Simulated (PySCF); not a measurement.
## Electronic structure of C4H14InN (In(NH2tBu)H3) in real space

Input file:

```
{"job": {"kind": "uv", "xc": "CAM-B3LYP", "basis": "def2-SVPD", "ip": false, "nstates": 10}, "charge": 0, "multiplicity": 1}
In     1.060564    -0.081283    -2.623658
N      1.023535    -0.050249    -0.223463
C     -0.217213     0.017101     0.587137
C      0.140400     0.000973     2.074385
C     -0.941675     1.311540     0.233581
C     -1.076550    -1.193568     0.238953
H      1.555666    -0.883520     0.034603
H      1.628022     0.738964     0.012770
H      0.683636    -0.919522     2.342568
H     -0.765967     0.046654     2.696371
H      0.772115     0.863563     2.340654
H     -0.319747     2.190870     0.466906
H     -1.187993     1.347496    -0.837340
H     -1.873297     1.396749     0.811268
H     -1.325235    -1.208286    -0.831951
H     -0.553154    -2.133704     0.476434
H     -2.012164    -1.174750     0.816082
H      2.808999    -0.097833    -2.651625
H      0.244072     1.422331    -2.952951
H      0.218395    -1.579376    -2.911363
```

Launched as:

```sh
OMP_NUM_THREADS=1 python probes_run.py task.json out
```

Geometry: PBE0-D3(BJ)/def2-SVP; core potentials replace the inner electrons of In.

Level of theory: PySCF 2.14.0, CAM-B3LYP/def2-SVPD, SCF density, gas phase, scalar-relativistic core potentials on the heavy atoms.

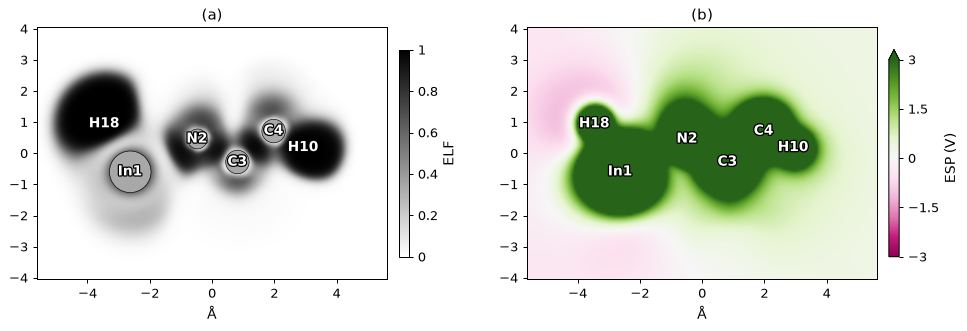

Figure 1. (a) ELF; (b) electrostatic potential on the plane of atoms In1, N2 and C3. Grey discs cover the atomic cores in the ELF map.

What does the map show?

Answer. The section cuts through In, N, C and H sites. C–N (1.48 Å): the ELF peaks at about 0.95 between the atoms (localised, covalent bonding). C–C (1.53 Å): the ELF peaks at about 0.95 between the atoms, as expected for a shared electron pair. In–N (2.40 Å): the ELF peaks at about 0.95 in the valence shell of N, 0.7 Å from its nucleus, and drops to about 0.10 between the two atoms. C–H (1.10 Å): the ELF climbs to about 1 towards the hydrogen, as it does in any bond to H; a covalent bond by its length. In–H (1.75 Å): the ELF climbs to about 1 towards the hydrogen. In this plane, outside the dense part of the molecule, the potential is most negative (−1.1 V) near H18.

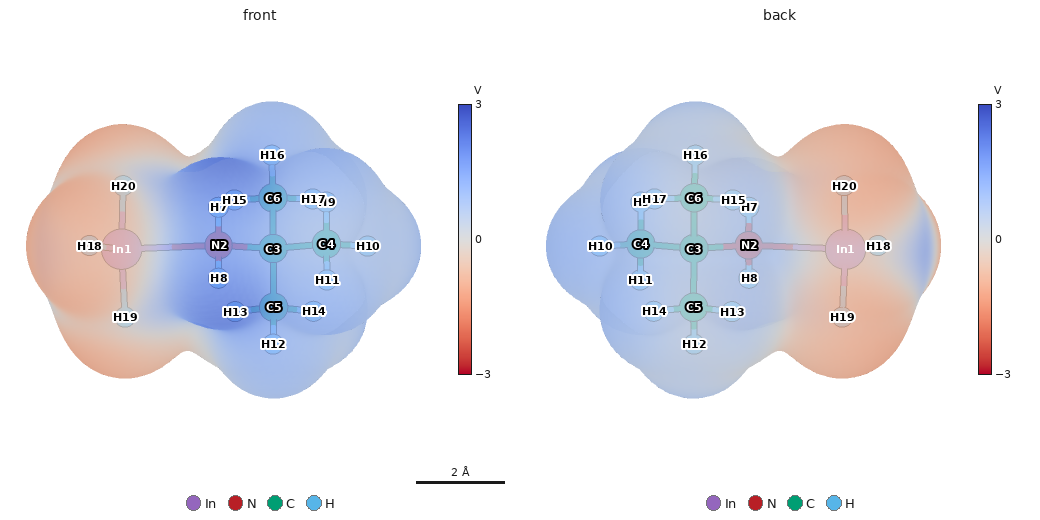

Figure 2. The electrostatic potential painted on the density surface at 0.002 e/bohr³, seen from the front and from behind; the colour scale runs from red (negative) to blue (positive).

Where is the surface potential most negative and most positive?

Answer. The most negative region (about −1.0 V, or −23 kcal/mol for a unit charge) lies over H18, H19 and H20, the most positive (about +2.2 V, or +51 kcal/mol for a unit charge) over H7 and H8.

Cost: the TDDFT CAM-B3LYP/def2-SVPD run behind this (20 atoms in its input) took 92 s of wall time on one thread of Arm Neoverse V1, with a peak memory of 1.4 GiB. The host was shared with other jobs, which can slow a run.
